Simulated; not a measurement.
# Calculations on SiBF₇

## 1. Relaxation

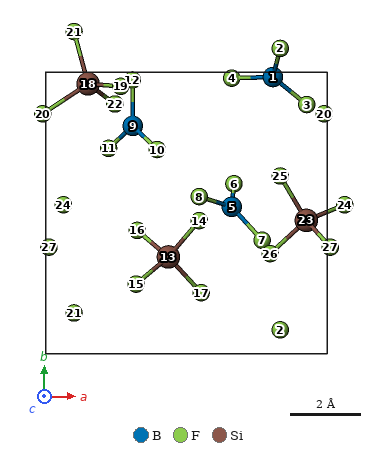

An amorphous cell of composition SiBF7, before the relaxation. A ball-and-stick model of the cell of the calculation, seen along the c axis.

The cell holds 3 BF3 + 3 SiF4. The run prepares the start of a later molecular dynamics calculation, from a guessed geometry.

Computed with an electronic-structure code, DFT PBE, scalar-relativistic, plane waves, PAW.

Input
```yaml
accuracy: low
crystal:
  lattice:
    - [8.08248, 0.0, 0.0]
    - [0.0, 8.08248, 0.0]
    - [0.0, 0.0, 8.08248]
  atoms:
    - { symbol: B, position: [0.8073762, 0.9831073, 0.5019843] }
    - { symbol: F, position: [0.833524, 1.084777, 0.6273754] }
    - { symbol: F, position: [0.9275558, 0.8854035, 0.4495038] }
    - { symbol: F, position: [0.661049, 0.9791415, 0.4290736] }
    - { symbol: B, position: [0.6611821, 0.5218138, 0.5409907] }
    - { symbol: F, position: [0.6688221, 0.6038783, 0.3997448] }
    - { symbol: F, position: [0.7692162, 0.4031784, 0.5725761] }
    - { symbol: F, position: [0.5455081, 0.5583848, 0.6506513] }
    - { symbol: B, position: [0.3092914, 0.8093652, 0.3094163] }
    - { symbol: F, position: [0.396201, 0.7255909, 0.4197429] }
    - { symbol: F, position: [0.2234231, 0.729652, 0.1953295] }
    - { symbol: F, position: [0.30825, 0.9728526, 0.3131766] }
    - { symbol: Si, position: [0.4359928, 0.3437908, 0.0055245] }
    - { symbol: F, position: [0.5454869, 0.4728568, 0.1035902] }
    - { symbol: F, position: [0.3209789, 0.2472753, 0.1309057] }
    - { symbol: F, position: [0.3252051, 0.4382302, -0.1251322] }
    - { symbol: F, position: [0.5523003, 0.2168009, -0.0872657] }
    - { symbol: Si, position: [0.1505284, 0.9587296, 0.7856012] }
    - { symbol: F, position: [0.26641, 0.9501281, 0.9429586] }
    - { symbol: F, position: [-0.0107136, 0.8526733, 0.817491] }
    - { symbol: F, position: [0.1005374, 1.1447507, 0.7515289] }
    - { symbol: F, position: [0.2458798, 0.8873663, 0.6304262] }
    - { symbol: Si, position: [0.9261865, 0.4737409, 0.0294335] }
    - { symbol: F, position: [1.0624665, 0.5293121, -0.099421] }
    - { symbol: F, position: [0.8332748, 0.6315428, 0.0982076] }
    - { symbol: F, position: [0.7975601, 0.3555455, -0.0585948] }
    - { symbol: F, position: [1.0114445, 0.3785633, 0.1775421] }
basis:
  ecutwfc: 420.0
kpoints:
  mp_grid: { grid: [1, 1, 1] }
hamiltonian:
  xc: pbe
scf:
  occupations: { method: fermi_dirac, width: 0.02 }
  lower_state_search: "off"
relax:
  f_tol: 0.3
  max_steps: 15
  adjacent_minimum: "off"
```

Command:
```bash
dft run input.yaml --threads 1 --pin off --max-ram 3072MiB --backend cpu --events-out ev --progress --plain --runs-dir out
```

What does the optimiser find from here?

Answer. After 11 accepted moves (13 points after the start) the energy has fallen by 49.6 meV per atom. Largest force component: 1 eV/Å at the start, 0.13 eV/Å at the end. The line search rejected the trial step at point 7 of the run, counted from 0. 1 step only repeated the SCF at the same geometry. The forces were under the threshold at step 8 (counted from 0), but the run went on from there. The atom that moves furthest is F3 (1.53 Å roughly along [0 2 −1]). By element the largest moves are F 1.53 Å, B 0.87 Å, Si 0.51 Å. The cell stays as it was. Near-neighbour distances that change, for instance: Si13–F17 1.581 → 1.573 Å, B5–F6 1.322 → 1.326 Å.

The structure at the end:

```
CELL_PARAMETERS angstrom
8.08248 0.00000 0.00000
0.00000 8.08248 0.00000
0.00000 0.00000 8.08248
ATOMIC_POSITIONS crystal
B 0.80406 0.05318 0.42070
F 0.78339 0.04200 0.58293
F 0.95451 0.04824 0.35682
F 0.67342 0.06665 0.32291
B 0.73281 0.56945 0.55249
F 0.78985 0.67818 0.44363
F 0.75273 0.40881 0.52622
F 0.66057 0.62302 0.68894
B 0.29819 0.78149 0.32904
F 0.41244 0.68213 0.39286
F 0.16316 0.71635 0.26297
F 0.32063 0.94308 0.32961
Si 0.43097 0.28381 0.02441
F 0.52876 0.36967 0.17045
F 0.25382 0.23329 0.08931
F 0.41192 0.41070 0.87771
F 0.52580 0.12526 0.96340
Si 0.13773 0.92841 0.79740
F 0.27859 0.86523 0.91641
F 0.96507 0.92297 0.88688
F 0.17842 0.11145 0.74310
F 0.13196 0.81268 0.63923
Si 0.89714 0.49318 0.04076
F 0.05506 0.55519 0.94349
F 0.77903 0.64397 0.07488
F 0.80618 0.36196 0.92788
F 0.94873 0.40808 0.20794
```

After the run, drawn alike:

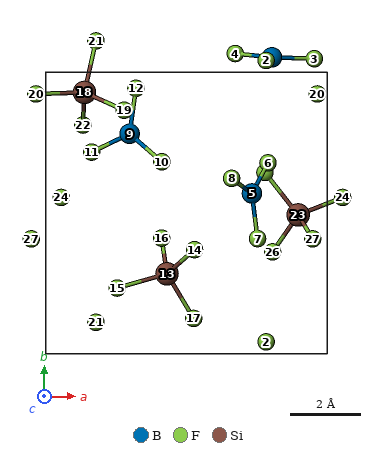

Limits of the set-up: the program's low-accuracy preset was used; the periodic images lie only 8.1 Å apart, so the values are limited by the cell's size.

## 2. Dynamics

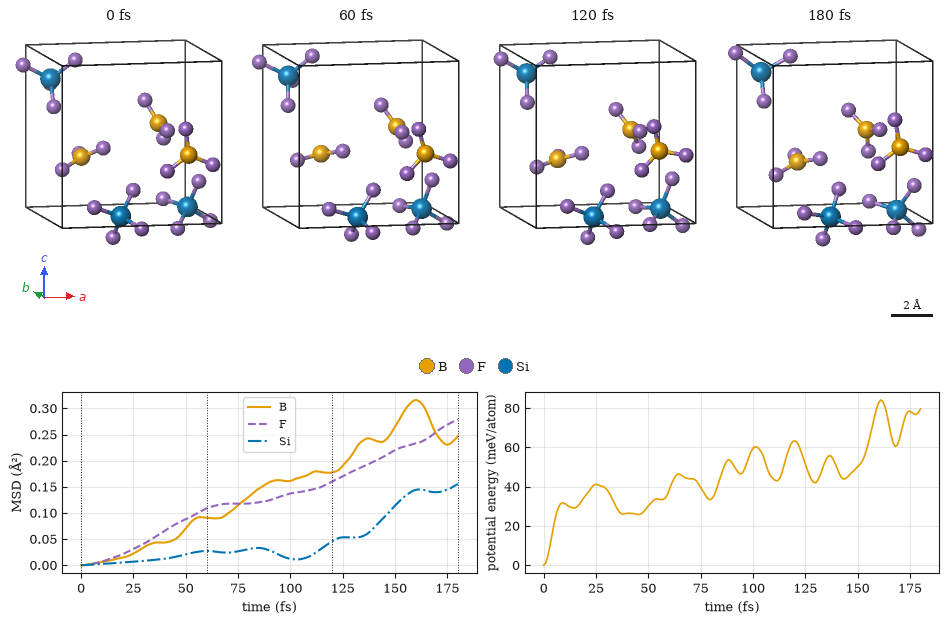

Molecular dynamics of a periodic cell with 3 BF3 + 3 SiF4 at 1.622 g/cm³, 180 fs long. Frames and the history of the run. A ball-and-stick model of the simulation cell, seen slightly off an axis.

Method: DFT PBE, scalar-relativistic, plane waves, PAW. Run with plane-wave cutoff 420 eV; k-point mesh 1 × 1 × 1; Fermi-Dirac smearing 0.02 eV; low-accuracy preset; Langevin thermostat (NVT); set temperature 700 K; time step 1 fs; friction 0.02 per fs.

### What do the frames and curves show?

In the second half of the run the atoms are, in the root-mean-square, this far from where they began (common drift taken out): B 0.47 Å, F 0.44 Å, Si 0.28 Å. The heavy atoms stay within a fraction of a molecule's size of their starting places; so short a run doesn't tell a liquid from a solid. The mean temperature in the second half is 624 K (standard deviation 71 K). The potential energy in the second half lies on average 57.5 meV per atom above the first frame.

Limits of the set-up: the program's low-accuracy preset was used; the periodic images lie only 8.1 Å apart, so the values are limited by the cell's size.

The run took 11 min on 1 thread of Arm Neoverse V1, with other jobs on the host, peak memory 0.54 GiB.

## 3. Dynamics

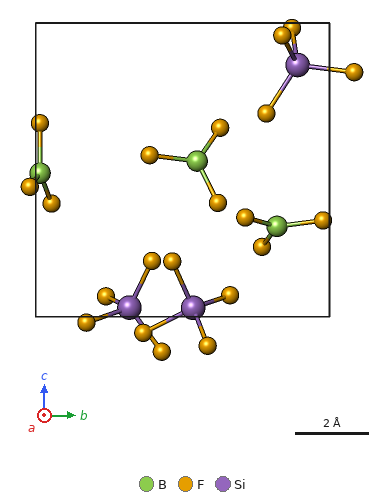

Starting frame of a dynamics run of a periodic cell with 3 BF3 + 3 SiF4 at 1.622 g/cm³. It starts from the last geometry of an earlier run, with fresh velocities. Style: ball-and-stick. Shown: the simulation cell, along the a axis.

The calculation used DFT PBE, scalar-relativistic, plane waves, PAW.

Input
```yaml
accuracy: low
crystal:
  lattice:
    - [8.08248, 0.0, 0.0]
    - [0.0, 8.08248, 0.0]
    - [0.0, 0.0, 8.08248]
  atoms:
    - { symbol: B, position: [0.76805535, 1.0110806, 0.4847165] }
    - { symbol: F, position: [0.73425625, 1.01045437, 0.65480255] }
    - { symbol: F, position: [0.91890326, 0.97603145, 0.43821295] }
    - { symbol: F, position: [0.6388992, 1.05021668, 0.38129394] }
    - { symbol: B, position: [0.67857455, 0.54587411, 0.52572551] }
    - { symbol: F, position: [0.70662313, 0.6162801, 0.38346157] }
    - { symbol: F, position: [0.72546197, 0.38394227, 0.54589296] }
    - { symbol: F, position: [0.58413941, 0.62393583, 0.63915061] }
    - { symbol: B, position: [0.30891057, 0.81750907, 0.30366332] }
    - { symbol: F, position: [0.42646956, 0.70948613, 0.33389658] }
    - { symbol: F, position: [0.16249668, 0.76635037, 0.23391828] }
    - { symbol: F, position: [0.3280583, 0.97416095, 0.3239116] }
    - { symbol: Si, position: [0.40084564, 0.3151295, 0.02717612] }
    - { symbol: F, position: [0.46987839, 0.39197074, 0.18609616] }
    - { symbol: F, position: [0.21917507, 0.2353071, 0.0655614] }
    - { symbol: F, position: [0.37739426, 0.42533793, -0.12307602] }
    - { symbol: F, position: [0.52503182, 0.16863969, -0.02398662] }
    - { symbol: Si, position: [0.09626249, 0.88761802, 0.85286585] }
    - { symbol: F, position: [0.26732218, 0.83545994, 0.95353265] }
    - { symbol: F, position: [-0.06814399, 0.86858565, 0.97894521] }
    - { symbol: F, position: [0.12169227, 1.08022284, 0.82840692] }
    - { symbol: F, position: [0.09073523, 0.78132797, 0.68786105] }
    - { symbol: Si, position: [0.86513391, 0.53201014, 0.02645364] }
    - { symbol: F, position: [1.01471165, 0.58144758, -0.10282949] }
    - { symbol: F, position: [0.7228671, 0.65778882, 0.06912297] }
    - { symbol: F, position: [0.80602863, 0.36224106, -0.0587664] }
    - { symbol: F, position: [0.95850761, 0.46096875, 0.18441399] }
basis:
  ecutwfc: 420.0
kpoints:
  mp_grid: { grid: [1, 1, 1] }
hamiltonian:
  xc: pbe
scf:
  occupations: { method: fermi_dirac, width: 0.002 }
  lower_state_search: "off"
md:
  timestep: 1.5
  n_steps: 200
  ensemble: nvt_nose_hoover
  temperature: 700.0
  initial_velocities: maxwell_boltzmann
  seed: 321197
  nose_hoover: { tau: 200.0, chain_length: 3 }
```

Run as
```bash
dft run input.yaml --threads 1 --pin off --max-ram 3072MiB --backend cpu --events-out ev --progress --plain --runs-dir out
```

What does the trajectory do?

Answer. The mean temperature in the second half is 694 K (standard deviation 72 K). The potential energy in the second half lies on average 4.4 meV per atom below the first frame. Root-mean-square distances from the starting positions over the second half, with the common drift of all atoms taken out: F 1.11 Å, B 0.95 Å, Si 0.93 Å. The molecules turn and drift from their places.

Along the run (each row but the first and the last is the mean over the interval that it begins):

```
time (fs)  potential energy (meV/atom)  T (K)
      0.0                          0.0    700
     30.0                         -4.6    738
     60.0                         -8.5    767
     90.0                         -2.3    712
    120.0                         -2.9    711
    150.0                         -0.6    686
    180.0                         -7.5    733
    210.0                        -10.8    747
    240.0                          2.8    625
    270.0                         -5.9    679
    300.0                         -4.7    660
```

The paths of the atoms:

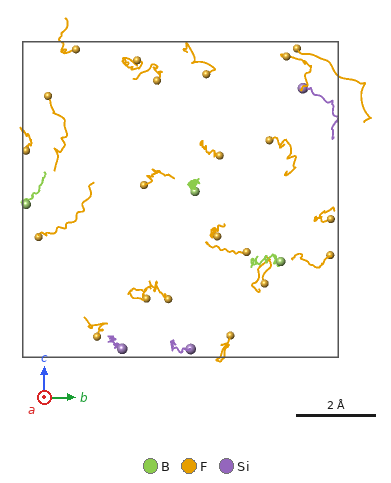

Limits of the set-up: the program's low-accuracy preset was used; the periodic images lie only 8.1 Å apart, so the values are limited by the cell's size.

Cost: 12 min on 1 thread of Arm Neoverse V1 (shared host), peak memory 0.55 GiB.
